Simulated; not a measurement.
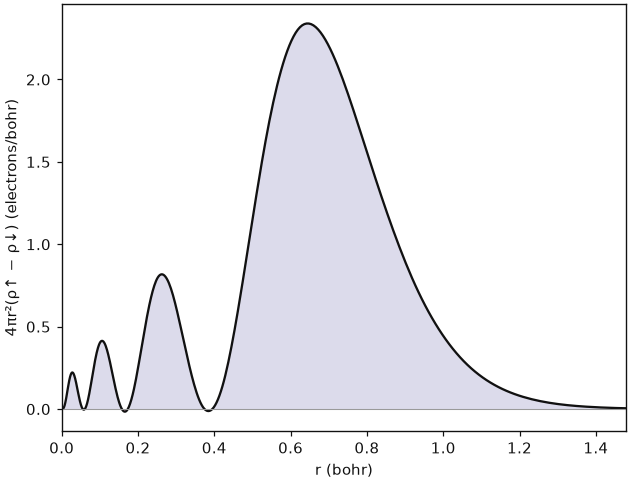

Pu²⁷⁺ (Z = 94, 67 electrons) in the configuration [Kr] 4d10 4f14 5s2 5p5 (high spin). Theory: scalar-relativistic Kohn-Sham, exchange-only LDA, spin-polarised, spherical densities, point nucleus (computed with the in-house radial solver).

The plot shows the radial spin density.

What does the plot show?

Answer. The curve integrates to 1 unpaired electron, held by 5p (+1). Its largest value, 2.34 electrons/bohr, lies near r = 0.64 bohr. Regions of the opposite sign are negligible.

Cost: the run behind this took 0.26 s (wall time) on one thread (processor not recorded).
